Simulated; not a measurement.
# Amorphous Ta₂O₅: distribution of bond angles

Amorphous Ta₂O₅ at 7.49 g/cm³. 112 atoms were held at 3400 K for 0.75 ps with the machine-learned potential MACE-MP-0b2 and cooled to 300 K within 5 ps, a quench that leaves the atoms little time to order. After that the atoms were relaxed with RPBE in the fixed cell. The density is an input, not a result. At this density RPBE finds a pressure of 5.4 GPa: the cell would rather grow.

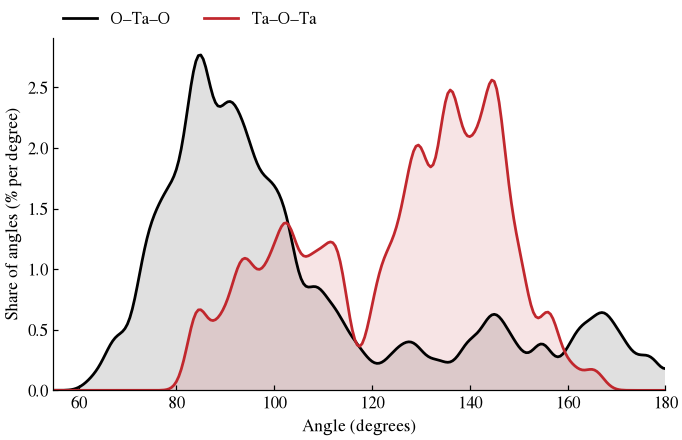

The O–Ta–O angles average 104.4° with a standard deviation of 28.8°; 21 of the 32 Ta atoms have six neighbours, 10 five and 1 seven, counted to 2.7 Å. The Ta–O–Ta angles average 125.5° with a standard deviation of 20.3°. The curves are smoothed by 2°.

Values given without a source come from calculations.

Cost of the run (relaxation of atoms, RPBE, Ta2O5, 112 atoms, k-mesh 1×1×1, cutoff 420 eV): 3.9 min of wall time on 4 threads of Arm Neoverse V2, shared host.
